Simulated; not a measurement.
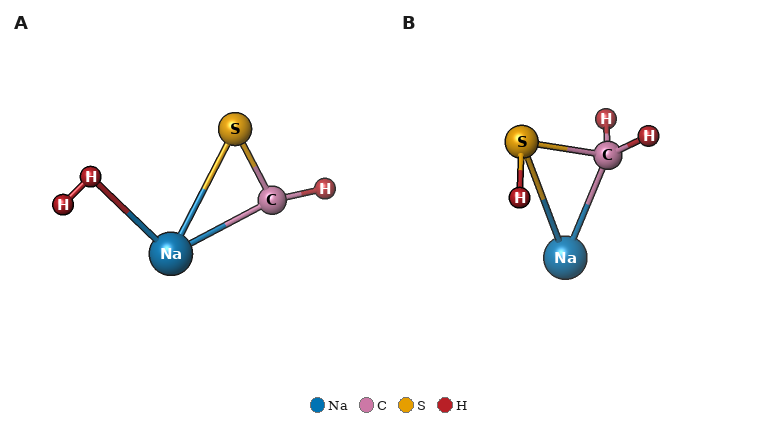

2 stationary structures of one formula. Geometries: PBE0-D4/def2-TZVP. Electronic energies: PBE-D4/def2-TZVPP, without zero-point energy. No frequency run is at hand to confirm each as a minimum.

Question: Which structure is the most stable?

Answer: B is lowest (C1); A lies 109.7 kJ/mol above it (Cs).

Give E(B) − E(A) in kJ/mol at these levels too: PBE0-D4/def2-TZVPP; PBE-D4/def2-TZVPP; ωB97M-V/def2-TZVPP; RHF-CCSD(T) (frozen core)/def2-TZVPP; B3LYP-D4/def2-TZVPP; r2SCAN-D4/def2-TZVPP; PBE0-D4/def2-TZVP.

```tsv
level	E(B) − E(A) (kJ/mol)
PBE0-D4/def2-TZVPP	−118.9
PBE-D4/def2-TZVPP	−109.7
ωB97M-V/def2-TZVPP	−106.1
RHF-CCSD(T) (frozen core)/def2-TZVPP	−95.6
B3LYP-D4/def2-TZVPP	−99.4
r2SCAN-D4/def2-TZVPP	−108.2
PBE0-D4/def2-TZVP	−117.7
```

Time and hardware: 14 timed runs behind this (inputs of 6 atoms) needed 1.7 to 76 s of wall time each (median 3.5 s), on 2 threads of Arm Neoverse V1. The hosts were shared, and the program was a development build.
